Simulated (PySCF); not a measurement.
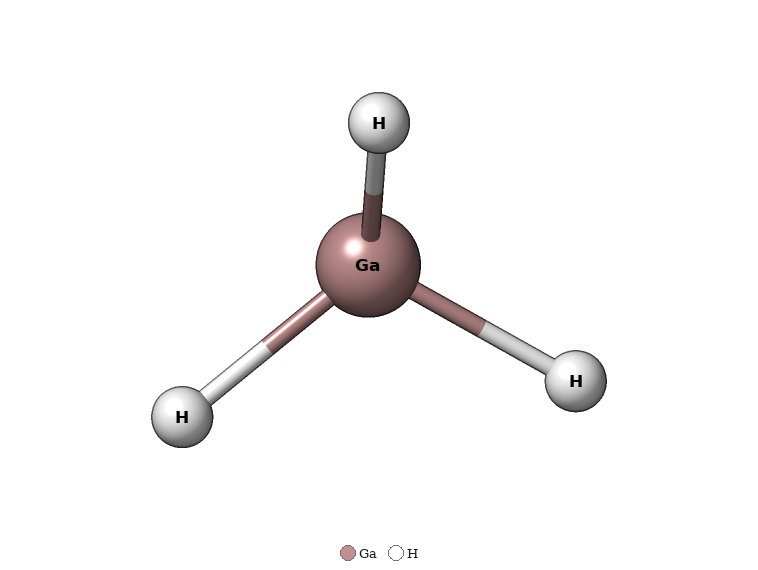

State: charge −1, doublet. Harmonic vibrations computed with UKS-based PBE0, Ga def2-TZVPD, H def2-TZVPD; non-relativistic; density fitting (PySCF 2.14.0) at a stationary point of the same level.

**Minimum or transition state?**

A minimum: no imaginary frequency, and the lowest mode lies at 603 cm⁻¹.

**How many vibrational modes are there, and where do they lie?**

6 modes: 603, 731, 731, 1708, 1708, 1722 cm⁻¹.

Run time: the PySCF run behind this (4 atoms in its input) took 22 s of wall time on 2 threads of Arm Neoverse V2. The host was shared with other jobs.
